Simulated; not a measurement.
Consider C$_{6}$H$_{3}$O$_{5}$STc (Tc(SMe)(CO)5).

Input file:

```
crystal:
  periodic: [false, false, false]
  atoms:
    - {symbol: Tc, position_ang: [0.386739, 0.314644, -0.750041]}
    - {symbol: S, position_ang: [0.401773, 0.280528, 1.780218]}
    - {symbol: C, position_ang: [-0.977880, -0.794095, 2.296676]}
    - {symbol: H, position_ang: [-1.960170, -0.401378, 1.989955]}
    - {symbol: H, position_ang: [-0.951101, -0.818251, 3.396775]}
    - {symbol: H, position_ang: [-0.870924, -1.828810, 1.933207]}
    - {symbol: C, position_ang: [0.438048, 0.359313, -2.687616]}
    - {symbol: O, position_ang: [0.458285, 0.375988, -3.840127]}
    - {symbol: C, position_ang: [2.374928, 0.271813, -0.562960]}
    - {symbol: O, position_ang: [3.508600, 0.243555, -0.418495]}
    - {symbol: C, position_ang: [-1.598819, 0.359026, -0.678695]}
    - {symbol: O, position_ang: [-2.740915, 0.393074, -0.602195]}
    - {symbol: C, position_ang: [0.411130, 2.295153, -0.508376]}
    - {symbol: O, position_ang: [0.420188, 3.421100, -0.309883]}
    - {symbol: C, position_ang: [0.357633, -1.669073, -0.599071]}
    - {symbol: O, position_ang: [0.342474, -2.802587, -0.439362]}
basis:
  gaussian: {orbitals: def2-TZVP, initial_orbitals: start.molden}
hamiltonian: {xc: pbe0, dispersion: d4}
scf: {omitted_lower_state_checks: [starts]}
output: {forces: true, orbitals: {seedname: orbitals}}
```

Launched as:

```sh
dft run in.yaml --threads 6 --pin off --events-out ev --progress --plain --max-ram 7833MiB
```

Geometry: r2SCAN-D4/def2-SVP; core potentials replace the inner electrons of Tc; not at a stationary point (largest force 1.5 eV/Å).

All numbers below come from RKS PBE0-D4/def2-TZVP.

Q: What can the converged electron density and electron localisation function tell about the bonding?

A: C–O (1.15 Å): ρ at the midpoint is about 4 e/Å³; the ELF peaks at about 0.85 between the atoms; a multiple bond.
C–Tc (1.94 Å): ρ is about 0.97 e/Å³ halfway; the ELF peaks at about 0.90 in the valence shell of C, 0.6 Å from its nucleus, and is about 0.20 at the midpoint.
Tc–S (2.53 Å): ρ is about 0.45 e/Å³ halfway; the ELF peaks at about 0.85 in the valence shell of S, 0.9 Å from its nucleus, and is about 0.45 at the midpoint.
C–Tc (2.00 Å): ρ is about 0.87 e/Å³ halfway; the ELF peaks at about 0.90 in the valence shell of C, 0.6 Å from its nucleus, and is about 0.20 at the midpoint.

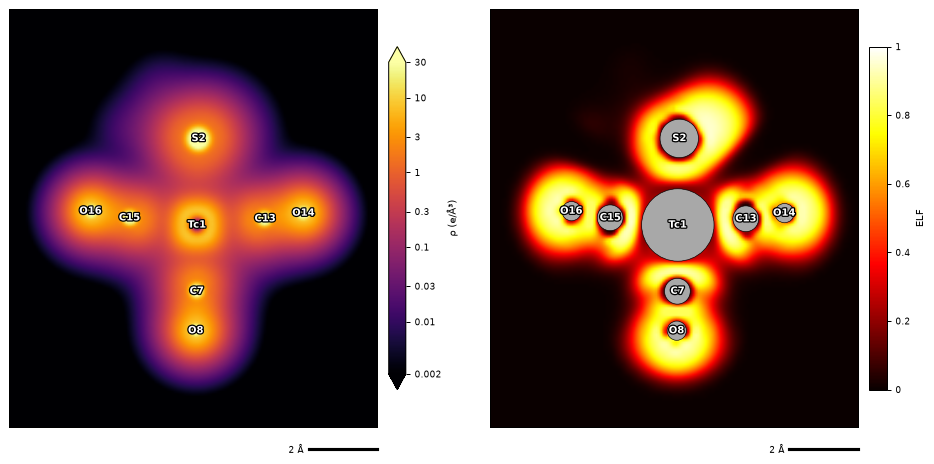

Computed electron density and electron localisation function on the plane of atoms S2, Tc1 and C15, in this order. Grey discs cover the atomic cores in the ELF map. 

The PBE0-D4/def2-TZVP single point behind this (16 atoms in its input) took 23 s of wall time on 6 threads of Intel Xeon at 2.7 GHz. The host was shared with other jobs. The program was a development build.
